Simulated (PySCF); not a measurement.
# C₅H₉NO: NMR shifts, electronic excitations and K edges in gas and solvents

Aim: compute the NMR shifts, electronic excitations and K edges of C₅H₉NO (`[H]/N=C/OCC(=C)C`), and see what a dielectric continuum does where one was used.

Programs: PySCF 2.14.0, with density-fitted response routines of our own. Each step states its level of theory. These are calculated values for one molecule, in the gas phase or a continuum, unless marked as measured. Atoms are numbered from 0 throughout.

## (1) The molecule as given

16 atoms, charge 0, multiplicity 1; geometry from: GFN2-xTB. The atoms were then displaced at random by about 0.01 Å, so the start is not that level's minimum.

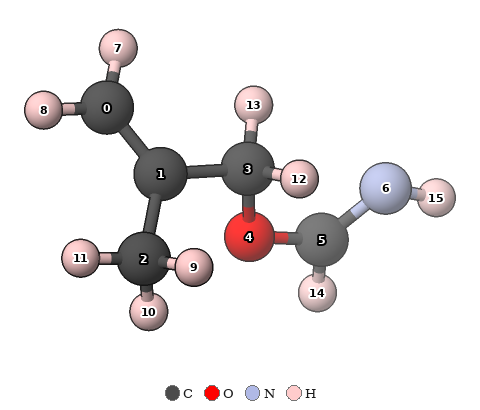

The starting geometry (carbon dark grey, oxygen red, nitrogen light blue, hydrogen pink), atoms numbered; sticks join atoms by distance.

## (2) Optimising the geometry at PBE0-D3(BJ)/def2-SVP

Job settings and geometry (Å):

```
{"job": {"xc": "PBE0", "basis": "def2-SVP", "d3": "d3bj", "grid": 1, "shake": 0.01, "kind": "geom"}, "charge": 0, "multiplicity": 1}
C     -1.631680     0.549500     1.532950
C     -1.104510     0.070430     0.434190
C     -1.879390    -0.195970    -0.832800
C      0.395220    -0.272690     0.379400
O      0.990130     0.488580    -0.655340
C      2.280450     0.274810    -0.816690
N      2.935860    -0.574050    -0.135460
H     -1.066990     0.768450     2.417680
H     -2.703610     0.815590     1.591660
H     -1.839610    -1.260780    -1.045190
H     -1.401610     0.333180    -1.644030
H     -2.887100     0.127570    -0.725070
H      0.474750    -1.327800     0.140000
H      0.846290    -0.068340     1.341370
H      2.663590     0.906680    -1.615650
H      3.909150    -0.637550    -0.356270
```

Run with:

```sh
> OMP_NUM_THREADS=1 python probes_run.py task.json out
```

One launch serves the whole session: the jobs run in the order shown.

The log of the run:

```text
step   0  E = -325.27216681  max force = 0.043317
step   1  E = -325.27851939  max force = 0.005365
step   2  E = -325.27865088  max force = 0.007059
step   3  E = -325.27867671  max force = 0.004892
step   4  E = -325.27884390  max force = 0.002625
step   5  E = -325.27889030  max force = 0.000817
step   6  E = -325.27891827  max force = 0.000691
step   7  E = -325.27895358  max force = 0.000925
step   8  E = -325.27896650  max force = 0.000372
optimisation converged
```

Run time: 66 s. Hardware: 1 thread of INTEL XEON PLATINUM 8581C at 2.10GHz, shared host; peak memory 0.62 GiB.

Relaxation path:

```csv
step,energy from step 0 (eV),largest force component (eV/Å)
0,0.0000,2.2275
1,-0.1729,0.2759
2,-0.1764,0.3630
3,-0.1771,0.2516
4,-0.1817,0.1350
5,-0.1830,0.0420
6,-0.1837,0.0355
7,-0.1847,0.0476
8,-0.1850,0.0191
```

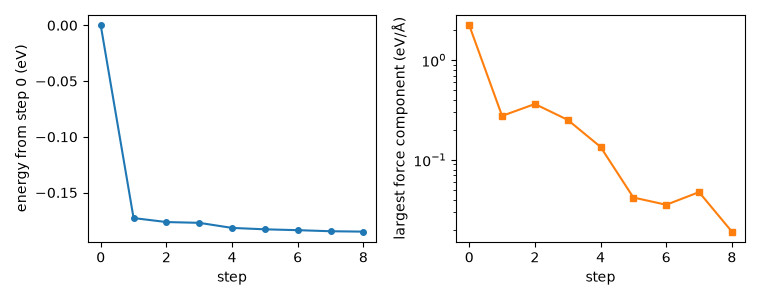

Energy and force, step by step.

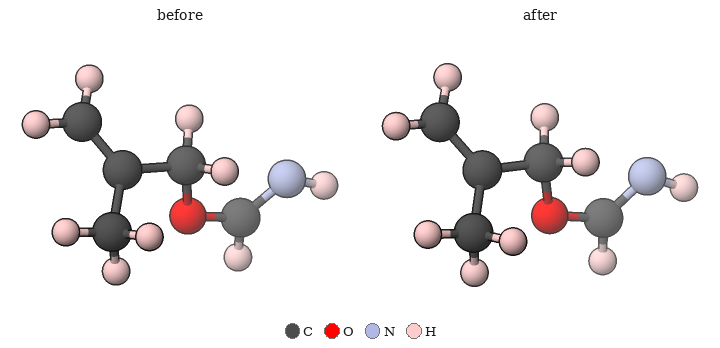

The geometry before (left) and after (right).

Close pairs (by a distance rule), those that changed most:

```csv
bond,before (Å),after (Å),change (Å)
C1–C3,1.539,1.498,-0.041
C2–H11,1.064,1.098,+0.035
C0–C1,1.309,1.337,+0.027
C0–H7,1.072,1.094,+0.021
C2–H10,1.080,1.101,+0.021
C3–H12,1.085,1.105,+0.020
N6–H15,1.000,1.019,+0.019
C3–H13,1.082,1.101,+0.019
```

The final coordinates are the input of the step that follows.

```csv
at the end point,value
point group (found at 0.08 Å tolerance),C1
"rotational constants (GHz, main isotopes)","6.431, 1.413, 1.249"
dipole moment (D),1.08
```

## (3) Nuclear shieldings: PBE0/pcSseg-1 in chloroform

Job settings and geometry (Å):

```
{"job": {"kind": "nmr", "xc": "PBE0", "basis": "pcSseg-1", "solvent": "chloroform", "pop": true}, "charge": 0, "multiplicity": 1}
C     -1.703224     0.553607     1.533057
C     -1.101839     0.091623     0.432171
C     -1.823887    -0.168772    -0.853401
C      0.361209    -0.232101     0.442784
O      0.983159     0.434126    -0.651950
C      2.280160     0.200188    -0.830221
N      2.957818    -0.561434    -0.082904
H     -1.140645     0.745258     2.451060
H     -2.779106     0.748133     1.555196
H     -1.731709    -1.228371    -1.146691
H     -1.376711     0.422968    -1.667268
H     -2.891007     0.080788    -0.778771
H      0.530067    -1.318927     0.333145
H      0.844564     0.069530     1.384863
H      2.640358     0.764999    -1.707163
H      3.925419    -0.599241    -0.400717
```

With the program's defaults for keys left out, this is: GIAO PBE0/pcSseg-1 NMR shielding, non-relativistic, IEF-PCM chloroform.

The log of the run:

```text
coarse grid: 13160 points
cycle   1  E = -325.3471067517  dE =  8.613e-01  |g| = 6.107e-01  |ddm| = 3.473e+00
cycle   2  E = -325.2948544212  dE =  5.225e-02  |g| = 8.125e-01  |ddm| = 9.067e-01
cycle   3  E = -325.4237393495  dE = -1.289e-01  |g| = 7.713e-02  |ddm| = 5.176e-01
cycle   4  E = -325.4247973348  dE = -1.058e-03  |g| = 3.810e-02  |ddm| = 7.696e-02
cycle   5  E = -325.4250835091  dE = -2.862e-04  |g| = 1.419e-02  |ddm| = 3.184e-02
cycle   6  E = -325.4251195393  dE = -3.603e-05  |g| = 3.460e-03  |ddm| = 1.048e-02
cycle   7  E = -325.4251219470  dE = -2.408e-06  |g| = 5.864e-04  |ddm| = 2.776e-03
final grid: 126592 points
cycle   8  E = -325.4759464976  dE = -2.578e-05  |g| = 1.198e-02  |ddm| = 2.852e-02
cycle   9  E = -325.4759086161  dE =  3.788e-05  |g| = 1.885e-02  |ddm| = 1.826e-02
cycle  10  E = -325.4759737123  dE = -6.510e-05  |g| = 2.345e-03  |ddm| = 1.171e-02
cycle  11  E = -325.4759749966  dE = -1.284e-06  |g| = 3.024e-04  |ddm| = 1.849e-03
cycle  12  E = -325.4759750109  dE = -1.423e-08  |g| = 1.447e-04  |ddm| = 2.987e-04
cycle  13  E = -325.4759750152  dE = -4.310e-09  |g| = 2.544e-05  |ddm| = 1.037e-04
cycle  14  E = -325.4759750153  dE = -1.176e-10  |g| = 1.142e-05  |ddm| = 2.479e-05
converged SCF energy = -325.4759750153

GIAO shielding tensors (ppm)
atom      isotropic    diamagn.    paramagn.     s11        s22        s33       span
  0 C       62.767     252.310    -189.542    -41.969     87.640    142.630    184.599
  1 C       32.584     260.852    -228.268    -91.810     32.107    157.455    249.264
  2 C      162.667     246.074     -83.407    147.876    155.326    184.798     36.922
  3 C      113.579     248.229    -134.650     97.771    108.903    134.063     36.292
  4 O      160.623     399.770    -239.147     28.008    221.317    232.544    204.536
  5 C       17.342     245.423    -228.081    -98.078     57.907     92.198    190.276
  6 N       14.974     323.319    -308.345   -231.497     46.128    230.290    461.788
  7 H       25.828      30.998      -5.170     22.779     24.583     30.122      7.343
  8 H       25.886      29.699      -3.813     23.048     24.633     29.978      6.930
  9 H       29.475      28.781       0.694     25.859     27.645     34.921      9.062
 10 H       28.961      29.518      -0.557     24.128     28.899     33.856      9.727
 11 H       29.354      28.904       0.450     25.533     27.967     34.562      9.029
 12 H       26.766      32.234      -5.468     23.491     26.918     29.888      6.397
 13 H       26.940      33.077      -6.137     22.670     27.202     30.949      8.279
 14 H       23.385      27.902      -4.518     19.306     24.096     26.752      7.446
 15 H       23.592      27.106      -3.514     21.153     24.425     25.198      4.044
```

It took 20 s on 1 thread of INTEL XEON PLATINUM 8581C at 2.10GHz, shared host; peak memory 0.91 GiB.

The references, computed at this level on geometries of the same kind, shield at (ppm): ¹H TMS 31.25, ¹³C TMS 185.2, ¹⁵N NH3 267.8, ¹⁷O H2O 341.0. Their shielding less the atom's gives the shift. The references are single molecules in the same continuum, so shifts against H2O, NH3, PH3, H3PO4 or CFCl3 are not on the usual liquid scales and can be off by tens of ppm. Atoms listed in one row are averaged.

```csv
atoms,environment,σ (ppm),δ (ppm)
C5,"carbon bonded to N, O, H",17.3,167.8
C1,carbon bonded to 3 C,32.6,152.6
C0,"carbon bonded to C, 2 H",62.8,122.4
C3,"carbon bonded to C, O, 2 H",113.6,71.6
C2,"carbon bonded to C, 3 H",162.7,22.5
H14,"hydrogen on a carbon bonded to N, O",23.38,7.86
H15,hydrogen on a nitrogen bonded to C,23.59,7.65
H7,hydrogen on a carbon bonded to C,25.83,5.42
H8,hydrogen on a carbon bonded to C,25.89,5.36
"H12, H13","hydrogen on a carbon bonded to C, O",26.85,4.39
"H9, H10, H11",hydrogen on a carbon bonded to C,29.26,1.98
O4,oxygen bonded to 2 C,160.6,180.3
N6,"nitrogen bonded to C, H",15.0,252.8
```

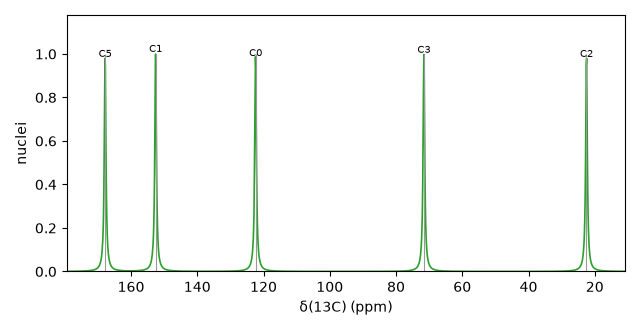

¹³C lines at the computed shifts, without couplings. Lines are broadened to a width of 0.58 ppm (Lorentzian).

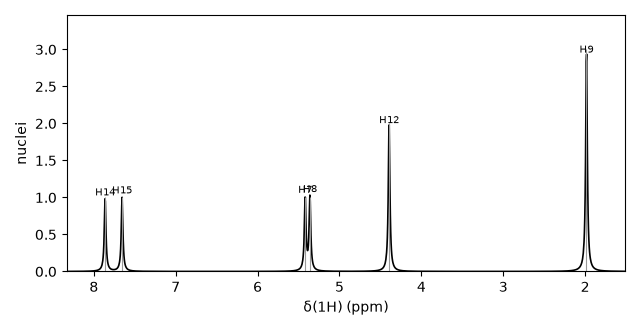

¹H lines at the computed shifts, without couplings. Lines are broadened to a width of 0.02 ppm (Lorentzian).

Charges from the same density, by scheme (e):

```csv
atoms,Mulliken,IAO,Hirshfeld,ESP fit
C0,-0.09,-0.33,-0.11,-0.66
C1,-0.47,0.02,0.01,0.28
C2,-0.16,-0.42,-0.12,-0.45
C3,0.15,-0.07,0.00,-0.04
O4,-0.47,-0.34,-0.10,-0.35
C5,0.29,0.23,0.11,0.57
N6,-0.46,-0.55,-0.29,-0.84
```

Mulliken charges:

C0 -0.09; C1 -0.47; C2 -0.16; C3 0.15; O4 -0.47; C5 0.29; N6 -0.46; H7 0.12; H8 0.12; H9 0.13; H10 0.14; H11 0.12; H12 0.13; H13 0.12; H14 0.12; H15 0.19

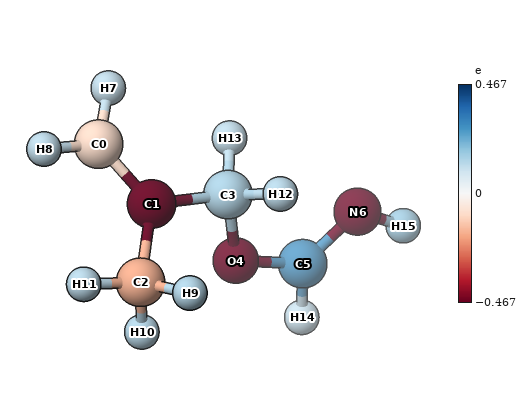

Mulliken charges, as colours on the atoms.

Mayer bond orders: C0–C1 1.98, C1–C2 1.04, C1–C3 1.03, C3–O4 0.84, O4–C5 1.10, C5–N6 1.90.

## (4) Shielding tensors: PBE0/pcSseg-1 in dimethylsulfoxide

The job, as its differences from that of step 3:

```diff
@@ -1,2 +1,2 @@
-{"job": {"kind": "nmr", "xc": "PBE0", "basis": "pcSseg-1", "solvent": "chloroform", "pop": true}, "charge": 0, "multiplicity": 1}
+{"job": {"kind": "nmr", "xc": "PBE0", "basis": "pcSseg-1", "solvent": "dimethylsulfoxide", "pop": false}, "charge": 0, "multiplicity": 1}
 C     -1.703224     0.553607     1.533057
```

Method: GIAO PBE0/pcSseg-1 NMR shielding, non-relativistic, IEF-PCM dimethylsulfoxide.

The log of the run:

```text
coarse grid: 13160 points
cycle   1  E = -325.3514601215  dE =  8.571e-01  |g| = 6.064e-01  |ddm| = 3.473e+00
cycle   2  E = -325.3025322424  dE =  4.893e-02  |g| = 7.994e-01  |ddm| = 8.869e-01
cycle   3  E = -325.4267922410  dE = -1.243e-01  |g| = 7.364e-02  |ddm| = 5.022e-01
cycle   4  E = -325.4277840108  dE = -9.918e-04  |g| = 3.371e-02  |ddm| = 7.106e-02
cycle   5  E = -325.4280137512  dE = -2.297e-04  |g| = 1.260e-02  |ddm| = 2.835e-02
cycle   6  E = -325.4280414178  dE = -2.767e-05  |g| = 3.581e-03  |ddm| = 9.462e-03
cycle   7  E = -325.4280439524  dE = -2.535e-06  |g| = 5.279e-04  |ddm| = 2.716e-03
final grid: 126592 points
cycle   8  E = -325.4788514238  dE = -2.589e-05  |g| = 1.200e-02  |ddm| = 2.860e-02
cycle   9  E = -325.4788147094  dE =  3.671e-05  |g| = 1.873e-02  |ddm| = 1.811e-02
cycle  10  E = -325.4788788855  dE = -6.418e-05  |g| = 2.218e-03  |ddm| = 1.144e-02
cycle  11  E = -325.4788800289  dE = -1.143e-06  |g| = 2.793e-04  |ddm| = 1.717e-03
cycle  12  E = -325.4788800405  dE = -1.161e-08  |g| = 1.433e-04  |ddm| = 2.821e-04
cycle  13  E = -325.4788800447  dE = -4.218e-09  |g| = 2.391e-05  |ddm| = 1.012e-04
cycle  14  E = -325.4788800448  dE = -1.065e-10  |g| = 9.925e-06  |ddm| = 2.218e-05
converged SCF energy = -325.4788800448

GIAO shielding tensors (ppm)
atom      isotropic    diamagn.    paramagn.     s11        s22        s33       span
  0 C       62.603     252.400    -189.797    -42.143     86.751    143.201    185.344
  1 C       32.345     260.838    -228.493    -92.139     31.749    157.423    249.562
  2 C      162.861     246.178     -83.317    148.044    155.495    185.044     37.000
  3 C      113.779     248.478    -134.698     97.897    109.113    134.328     36.430
  4 O      160.747     399.927    -239.180     27.063    221.181    233.996    206.933
  5 C       16.381     245.303    -228.922    -98.654     55.367     92.431    191.085
  6 N       18.601     324.031    -305.430   -223.620     46.949    232.473    456.093
  7 H       25.772      30.946      -5.174     22.733     24.519     30.065      7.332
  8 H       25.822      29.660      -3.839     22.995     24.564     29.905      6.910
  9 H       29.419      28.733       0.686     25.780     27.581     34.896      9.116
 10 H       28.988      29.555      -0.568     24.147     28.928     33.889      9.742
 11 H       29.297      28.868       0.429     25.455     27.892     34.544      9.089
 12 H       26.768      32.269      -5.501     23.490     26.923     29.891      6.401
 13 H       26.941      33.107      -6.166     22.660     27.196     30.967      8.307
 14 H       23.314      27.761      -4.448     19.218     24.088     26.635      7.417
 15 H       23.526      26.969      -3.443     21.400     24.125     25.054      3.654
```

It took 19 s on 1 thread of INTEL XEON PLATINUM 8581C at 2.10GHz, shared host; peak memory 0.83 GiB.

Key values: δ C5 169.1, C1 153.1, C0 122.9, C3 71.7, H14 7.93, H15 7.71 ppm.

## (5) Excited states and response: CAM-B3LYP/def2-SVPD

The job, as its differences from that of step 4:

```diff
@@ -1,2 +1,2 @@
-{"job": {"kind": "nmr", "xc": "PBE0", "basis": "pcSseg-1", "solvent": "dimethylsulfoxide", "pop": false}, "charge": 0, "multiplicity": 1}
+{"job": {"kind": "uv", "xc": "CAM-B3LYP", "basis": "def2-SVPD", "dynamic": true, "nstates": 6, "ntriplets": 0}, "charge": 0, "multiplicity": 1}
 C     -1.703224     0.553607     1.533057
```

With the program's defaults for keys left out, this is: TDDFT CAM-B3LYP/def2-SVPD, vertical, gas phase, core orbitals frozen in the response.

The log of the run:

```text
coarse grid: 13160 points
cycle   1  E = -325.3546397491  dE =  9.648e-01  |g| = 6.290e-01  |ddm| = 7.735e+00
cycle   2  E = -325.3341115496  dE =  2.053e-02  |g| = 7.482e-01  |ddm| = 2.201e+00
cycle   3  E = -325.4412538278  dE = -1.071e-01  |g| = 5.133e-02  |ddm| = 1.173e+00
cycle   4  E = -325.4417161663  dE = -4.623e-04  |g| = 3.246e-02  |ddm| = 1.481e-01
cycle   5  E = -325.4419324902  dE = -2.163e-04  |g| = 1.112e-02  |ddm| = 6.533e-02
cycle   6  E = -325.4419552937  dE = -2.280e-05  |g| = 4.025e-03  |ddm| = 2.099e-02
cycle   7  E = -325.4419588560  dE = -3.562e-06  |g| = 6.085e-04  |ddm| = 6.713e-03
final grid: 126592 points
cycle   8  E = -325.5073995548  dE = -3.424e-05  |g| = 3.643e-03  |ddm| = 9.776e-02
cycle   9  E = -325.5073990012  dE =  5.536e-07  |g| = 4.276e-03  |ddm| = 1.716e-02
cycle  10  E = -325.5074025867  dE = -3.586e-06  |g| = 7.621e-04  |ddm| = 6.506e-03
cycle  11  E = -325.5074027092  dE = -1.225e-07  |g| = 1.656e-04  |ddm| = 1.328e-03
cycle  12  E = -325.5074027163  dE = -7.012e-09  |g| = 4.676e-05  |ddm| = 5.329e-04
cycle  13  E = -325.5074027167  dE = -4.744e-10  |g| = 1.449e-05  |ddm| = 1.152e-04
converged SCF energy = -325.5074027167

Static polarisability (au): isotropic 74.705, principal 57.679 72.725 93.712

Singlet excitations
state   eV       nm        f      main configurations
  1   6.4647    191.8   0.00054   H-2->L+2 0.84, H->L+2 0.11
  2   7.1577    173.2   0.06631   H->L 0.53, H->L+3 0.23, H->L+1 0.18
  3   7.2344    171.4   0.42258   H->L+1 0.51, H->L 0.36
  4   7.5896    163.4   0.03655   H-1->L 0.19, H-1->L+1 0.17, H-1->L+2 0.17
  5   7.6209    162.7   0.02421   H-1->L+2 0.23, H-1->L+1 0.22, H-1->L+3 0.15
  6   7.7766    159.4   0.15159   H-1->L+2 0.37, H-2->L+1 0.20, H-2->L+3 0.15
```

Run time: 44 s. Hardware: 1 thread of INTEL XEON PLATINUM 8581C at 2.10GHz, shared host; peak memory 1 GiB.

The orbitals next to the gap, with their largest atomic shares:

```csv
orbital,eV,atoms
HOMO−3,-11.10,"C1 19 %, C3 18 %, O4 15 %"
HOMO−2,-9.65,"N6 61 %, C5 14 %, H15 7 %"
HOMO−1,-9.39,"N6 36 %, O4 35 %, C5 14 %"
HOMO,-8.70,"C0 36 %, C1 32 %, C2 7 %"
LUMO,1.25,"C0 23 %, C1 21 %, C2 8 %"
LUMO+1,1.34,"C0 16 %, C5 15 %, C1 13 %"
LUMO+2,1.58,"C5 36 %, N6 32 %, O4 16 %"
```

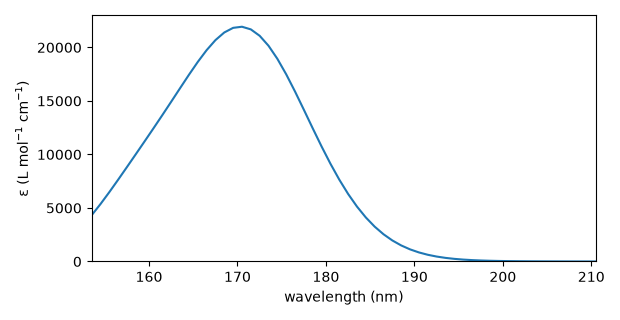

Absorption spectrum: each of the 6 states is a Gaussian band of 0.4 eV half-width at 1/e. Beyond the last state computed it falls off for lack of states.

Further results of this job:

```csv
property,computed
dipole moment (D),1.09
polarisability (Å³),11.07
HOMO–LUMO gap (eV),9.95
−ε(HOMO) (eV),8.70
C6 with itself (au),2322
```

## (6) TDDFT and polarisability: CAM-B3LYP/def2-SVPD in chloroform

The job, as its differences from that of step 5:

```diff
@@ -1,2 +1,2 @@
-{"job": {"kind": "uv", "xc": "CAM-B3LYP", "basis": "def2-SVPD", "dynamic": true, "nstates": 6, "ntriplets": 0}, "charge": 0, "multiplicity": 1}
+{"job": {"kind": "uv", "xc": "CAM-B3LYP", "basis": "def2-SVPD", "solvent": "chloroform", "nstates": 6, "ntriplets": 0}, "charge": 0, "multiplicity": 1}
 C     -1.703224     0.553607     1.533057
```

With the program's defaults for keys left out, this is: TDDFT CAM-B3LYP/def2-SVPD, vertical, IEF-PCM chloroform (non-equilibrium linear response), core orbitals frozen in the response.

The log of the run:

```text
coarse grid: 13160 points
cycle   1  E = -325.3654115848  dE =  9.545e-01  |g| = 6.163e-01  |ddm| = 7.787e+00
cycle   2  E = -325.3511869775  dE =  1.422e-02  |g| = 7.149e-01  |ddm| = 2.175e+00
cycle   3  E = -325.4479150247  dE = -9.673e-02  |g| = 4.588e-02  |ddm| = 1.132e+00
cycle   4  E = -325.4483499709  dE = -4.349e-04  |g| = 2.291e-02  |ddm| = 1.415e-01
cycle   5  E = -325.4484770891  dE = -1.271e-04  |g| = 5.743e-03  |ddm| = 5.387e-02
cycle   6  E = -325.4484844876  dE = -7.399e-06  |g| = 2.750e-03  |ddm| = 1.650e-02
final grid: 126592 points
cycle   7  E = -325.5138890189  dE = -3.421e-05  |g| = 2.582e-03  |ddm| = 9.964e-02
cycle   8  E = -325.5138894943  dE = -4.754e-07  |g| = 2.385e-03  |ddm| = 1.359e-02
cycle   9  E = -325.5138907444  dE = -1.250e-06  |g| = 5.212e-04  |ddm| = 4.107e-03
cycle  10  E = -325.5138907937  dE = -4.926e-08  |g| = 1.956e-04  |ddm| = 1.162e-03
cycle  11  E = -325.5138908019  dE = -8.224e-09  |g| = 4.334e-05  |ddm| = 5.392e-04
cycle  12  E = -325.5138908023  dE = -4.134e-10  |g| = 1.251e-05  |ddm| = 9.246e-05
converged SCF energy = -325.5138908023

Static polarisability (au): isotropic 91.246, principal 71.638 90.371 111.728

Singlet excitations
state   eV       nm        f      main configurations
  1   6.5253    190.0   0.00084   H-2->L+2 0.83, H->L+2 0.10
  2   7.0359    176.2   0.57741   H->L 0.91
  3   7.1967    172.3   0.03581   H->L+1 0.71, H->L+3 0.20
  4   7.6027    163.1   0.18173   H-1->L+2 0.71
  5   7.7863    159.2   0.02429   H-1->L 0.36, H-1->L+1 0.27, H-1->L+3 0.23
  6   7.9615    155.7   0.02059   H-1->L 0.47, H-1->L+1 0.33
```

Run time: 38 s. Hardware: 1 thread of INTEL XEON PLATINUM 8581C at 2.10GHz, shared host; peak memory 1.1 GiB.

This run: HOMO -8.67 eV, LUMO 1.30 eV; lowest singlet 6.53 eV.

## (7) Ultraviolet spectrum: CAM-B3LYP/def2-SVPD in dimethylsulfoxide

The job, as its differences from that of step 6:

```diff
@@ -1,2 +1,2 @@
-{"job": {"kind": "uv", "xc": "CAM-B3LYP", "basis": "def2-SVPD", "solvent": "chloroform", "nstates": 6, "ntriplets": 0}, "charge": 0, "multiplicity": 1}
+{"job": {"kind": "uv", "xc": "CAM-B3LYP", "basis": "def2-SVPD", "solvent": "dimethylsulfoxide", "nstates": 6, "ntriplets": 0}, "charge": 0, "multiplicity": 1}
 C     -1.703224     0.553607     1.533057
```

Level: TDDFT CAM-B3LYP/def2-SVPD, vertical, IEF-PCM dimethylsulfoxide (non-equilibrium linear response), core orbitals frozen in the response.

The log of the run:

```text
coarse grid: 13160 points
cycle   1  E = -325.3695056990  dE =  9.505e-01  |g| = 6.122e-01  |ddm| = 7.806e+00
cycle   2  E = -325.3571250988  dE =  1.238e-02  |g| = 7.046e-01  |ddm| = 2.197e+00
cycle   3  E = -325.4507583637  dE = -9.363e-02  |g| = 4.531e-02  |ddm| = 1.121e+00
cycle   4  E = -325.4511903695  dE = -4.320e-04  |g| = 2.187e-02  |ddm| = 1.450e-01
cycle   5  E = -325.4513098340  dE = -1.195e-04  |g| = 4.921e-03  |ddm| = 5.394e-02
cycle   6  E = -325.4513165296  dE = -6.696e-06  |g| = 1.526e-03  |ddm| = 1.550e-02
final grid: 126592 points
cycle   7  E = -325.5167020181  dE = -3.407e-05  |g| = 3.386e-03  |ddm| = 1.011e-01
cycle   8  E = -325.5167016595  dE =  3.585e-07  |g| = 3.873e-03  |ddm| = 1.534e-02
cycle   9  E = -325.5167046430  dE = -2.984e-06  |g| = 6.000e-04  |ddm| = 5.917e-03
cycle  10  E = -325.5167047158  dE = -7.273e-08  |g| = 1.639e-04  |ddm| = 1.126e-03
cycle  11  E = -325.5167047221  dE = -6.367e-09  |g| = 4.981e-05  |ddm| = 5.295e-04
cycle  12  E = -325.5167047227  dE = -5.888e-10  |g| = 1.119e-05  |ddm| = 1.248e-04
converged SCF energy = -325.5167047227

Static polarisability (au): isotropic 99.496, principal 79.927 99.208 119.352

Singlet excitations
state   eV       nm        f      main configurations
  1   6.5623    188.9   0.00086   H-2->L+2 0.82, H->L+2 0.10
  2   7.0301    176.4   0.58603   H->L 0.92
  3   7.2164    171.8   0.03495   H->L+1 0.74, H->L+3 0.16
  4   7.6165    162.8   0.19600   H-1->L+2 0.72
  5   7.8447    158.0   0.02008   H-1->L 0.50, H-1->L+3 0.17, H-1->L+1 0.17
  6   8.0082    154.8   0.02500   H-1->L+1 0.40, H-1->L 0.31, H-1->L+3 0.11
```

Wall time 36 s (1 thread of INTEL XEON PLATINUM 8581C at 2.10GHz, shared host); peak memory 1.1 GiB.

Key values: HOMO -8.69 eV, LUMO 1.29 eV; lowest singlet 6.56 eV.

[end of part 1 of 2]

Hardware used for the timed runs behind this: one thread of Intel Xeon Platinum 8581C. The machines were shared with other jobs.
